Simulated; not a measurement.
# C2H10Si2: single point in a Gaussian basis from a Python script

Wanted for C2H10Si2: a single point in a Gaussian basis. SMILES: C[SiH2][SiH2]C.

All numbers are computed with an electronic-structure code, driven from Python. Level of theory: PBE0/cc-pVDZ.

## 1. The structure

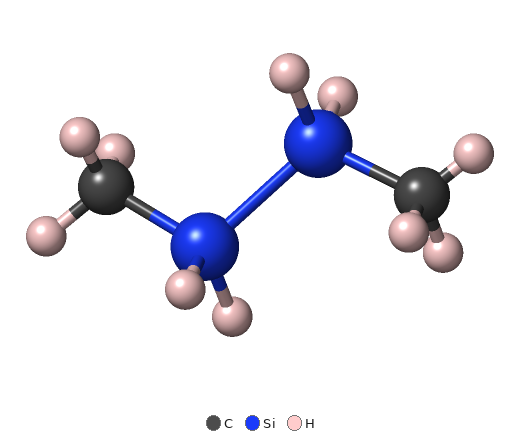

The structure that the script starts from, seen from a chosen angle (carbon dark grey, silicon blue, hydrogen pink).

The script holds or builds the structure itself.

## 2. The script

energy_c2h10si2.py

```python
# -*- coding: utf-8 -*-
'''Electronic structure of the C2H10Si2 molecule.'''

import logging
import sys

import dft as az
import numpy as np

logging.basicConfig(stream=sys.stdout, format='%(name)s: %(message)s')
log = logging.getLogger('run')
log.setLevel(logging.INFO)


def main():
    system = (
        az.Crystal.molecule()
        .atom('C', [-0.87, 2.2194, -0.4172])
        .atom('Si', [-0.988, 0.5501, 0.2592])
        .atom('Si', [0.9363, -0.5638, -0.2808])
        .atom('C', [0.9772, -2.266, 0.4185])
        .atom('H', [-0.0753, 2.8233, -0.0343])
        .atom('H', [-1.834, 2.8316, -0.1939])
        .atom('H', [-0.7856, 2.2564, -1.5144])
        .atom('H', [-1.1117, 0.6209, 1.731])
        .atom('H', [-2.1457, -0.1628, -0.2621])
        .atom('H', [1.1372, -0.6149, -1.721])
        .atom('H', [2.1243, 0.1678, 0.3185])
        .atom('H', [0.8163, -2.2586, 1.5283])
        .atom('H', [1.7696, -2.8016, 0.1699])
        .atom('H', [0.0363, -2.8312, 0.0272])
    )

    setup = (
        system.calculation()
        .basis(gaussian='cc-pVDZ')
        .functional('pbe0')
        .forces()
    )
    data = setup.session().plan(threads=1).execute().report

    for key in ('converged', 'free_energy_ev', 'reference_energy_ev', 'n_frozen', 'n_occupied', 'n_virtual'):
        log.info(f'{key:22s} {data[key]}')

    state = data['mean_field']['state']
    log.info(f'mean field: {state["energy"]["hartree"]:.7f} Ha, <S^2> = {abs(state["spin_squared"]):.4f}, stability: {state.get("stability", {}).get("kind")}')

    symbols = [site.symbol for site in system.cartesian_sites]
    forces = np.array(data['forces_ev_ang'])
    print('largest force', round(float(np.linalg.norm(forces, axis=1).max()), 4), 'eV/A, rms', round(float(np.sqrt((forces ** 2).mean())), 4))

    charges = data['charge_distribution']
    dipole = np.array(charges['dipole_moment_e_ang']) * 4.803205
    log.info('dipole (D): {:.3f} {:.3f} {:.3f}, length {:.3f}'.format(*dipole, np.linalg.norm(dipole)))
    log.info('atom  Mulliken   Lowdin')
    for symbol, m, l in zip(symbols, charges['mulliken_charges_e'], charges['lowdin_charges_e']):
        log.info(f'{symbol:4s} {m:9.3f} {l:8.3f}')


if __name__ == '__main__':
    main()
```

## 3. The run

Started as:

```bash
> python energy_c2h10si2.py
```

Output:

```text
run: converged              True
run: free_energy_ev         -17982.543620376186
run: reference_energy_ev    -17982.543620376186
run: n_frozen               0
run: n_occupied             [25, 25]
run: n_virtual              [89, 89]
run: mean field: -660.8462890 Ha, <S^2> = 0.0000, stability: minimum
largest force 6.4198 eV/A, rms 1.4921
run: dipole (D): -0.312 0.140 -0.143, length 0.371
run: atom  Mulliken   Lowdin
run: C       -0.246   -0.103
run: Si       0.160    0.105
run: Si       0.140    0.112
run: C       -0.218   -0.087
run: H        0.064    0.017
run: H        0.070    0.051
run: H        0.066    0.031
run: H       -0.051   -0.045
run: H       -0.050   -0.047
run: H       -0.051   -0.050
run: H       -0.057   -0.048
run: H        0.068    0.041
run: H        0.042   -0.031
run: H        0.064    0.053
```

It took 6.4 s on 1 thread of Arm Neoverse V1, shared host; peak memory 0.3 GiB.

## 4. The run's own record

From the engine's report, whether the script printed it or not:

```tsv
item	value
SCF cycles in all	16
orbitals	114
total energy (eV)	-17982.54362
```

## 5. The same input on the command line

Run from a file, the same calculation prints its log.

input.yaml

```yaml
crystal:
  periodic: [false, false, false]
  atoms:
    - { symbol: C, position_ang: [-0.87, 2.2194, -0.4172] }
    - { symbol: Si, position_ang: [-0.988, 0.5501, 0.2592] }
    - { symbol: Si, position_ang: [0.9363, -0.5638, -0.2808] }
    - { symbol: C, position_ang: [0.9772, -2.266, 0.4185] }
    - { symbol: H, position_ang: [-0.0753, 2.8233, -0.0343] }
    - { symbol: H, position_ang: [-1.834, 2.8316, -0.1939] }
    - { symbol: H, position_ang: [-0.7856, 2.2564, -1.5144] }
    - { symbol: H, position_ang: [-1.1117, 0.6209, 1.731] }
    - { symbol: H, position_ang: [-2.1457, -0.1628, -0.2621] }
    - { symbol: H, position_ang: [1.1372, -0.6149, -1.721] }
    - { symbol: H, position_ang: [2.1243, 0.1678, 0.3185] }
    - { symbol: H, position_ang: [0.8163, -2.2586, 1.5283] }
    - { symbol: H, position_ang: [1.7696, -2.8016, 0.1699] }
    - { symbol: H, position_ang: [0.0363, -2.8312, 0.0272] }
basis:
  gaussian: { orbitals: cc-pVDZ }
hamiltonian:
  xc: pbe0
output:
  forces: true
```

Started as:

```bash
> dft run input.yaml --threads 1 --pin off --max-ram 4096MiB --backend cpu --events-out ev --progress --plain --runs-dir out
```

Output (excerpt; [...] marks lines left out):

```text
Warning: RAYON_NUM_THREADS=1 ignored (pool sized by the plan → 1); use --threads N
[...]
Functional definition: PBE0
[...]
1056 factors; integrals over basis functions are off by at most 1.4e-3 eV
[...]
mean field -17982.54358676 eV, -660.8462878076 hartree, gradient 3.6e-5 eV, S^2 0.000000; 0 other end points of the search recorded, 0 dependent functions left out
[...]
reference -17982.54362038 eV, -660.8462890430 hartree; 25, 25 occupied and 89, 89 virtual orbitals, 1056 factors
Total energy: -17982.54362038 eV, -660.8462890430 hartree
Atom 0 at    -0.870000     2.219400    -0.417200 Å, force    -2.514185     2.443512    -0.946065 eV/Å
Atom 1 at    -0.988000     0.550100     0.259200 Å, force     0.387738    -0.694820     0.587790 eV/Å
Atom 2 at     0.936300    -0.563800    -0.280800 Å, force     0.836136     0.385435     0.778930 eV/Å
Atom 3 at     0.977200    -2.266000     0.418500 Å, force    -6.147907     0.874318     1.628552 eV/Å
Atom 4 at    -0.075300     2.823300    -0.034300 Å, force     0.990433     0.423560     0.560710 eV/Å
Atom 5 at    -1.834000     2.831600    -0.193900 Å, force     1.289750    -0.919862    -0.241466 eV/Å
Atom 6 at    -0.785600     2.256400    -1.514400 Å, force     0.050923    -0.219146    -0.049851 eV/Å
Atom 7 at    -1.111700     0.620900     1.731000 Å, force    -0.076466    -0.043267     0.478716 eV/Å
Atom 8 at    -2.145700    -0.162800    -0.262100 Å, force    -0.747949    -0.408764    -0.322565 eV/Å
Atom 9 at     1.137200    -0.614900    -1.721000 Å, force     0.090397     0.025371    -0.955907 eV/Å
Atom 10 at     2.124300     0.167800     0.318500 Å, force    -0.170015     0.107911    -0.168951 eV/Å
Atom 11 at     0.816300    -2.258600     1.528300 Å, force     0.350075     0.067556    -0.608759 eV/Å
Atom 12 at     1.769600    -2.801600     0.169900 Å, force     4.267591    -2.776778    -1.188778 eV/Å
Atom 13 at     0.036300    -2.831200     0.027200 Å, force     1.393479     0.734973     0.447644 eV/Å
Dipole moment:    -0.065012     0.029216    -0.029766 e Å
```

Wall time 5.9 s (1 thread of Arm Neoverse V1, shared host); peak memory 0.22 GiB.

Script and command line differ by 0.000 meV in the energy.

## 6. Summary of results

| quantity | value |
| --- | --- |
| total energy | -17982.5436 eV |
| largest force | 6.420 eV/Å |
| dipole moment | 0.37 D |

**Reading.** Forces reach 6.42 eV/Å, so the atoms aren't at rest. What to keep in mind:
- The geometry is a force-field or estimated start, not a minimum of this method, and the basis set is short of its limit.
- The Löwdin charges here are taken after orthogonalising the functions within each atom; they differ from plain Löwdin charges, and their signs can be unphysical.
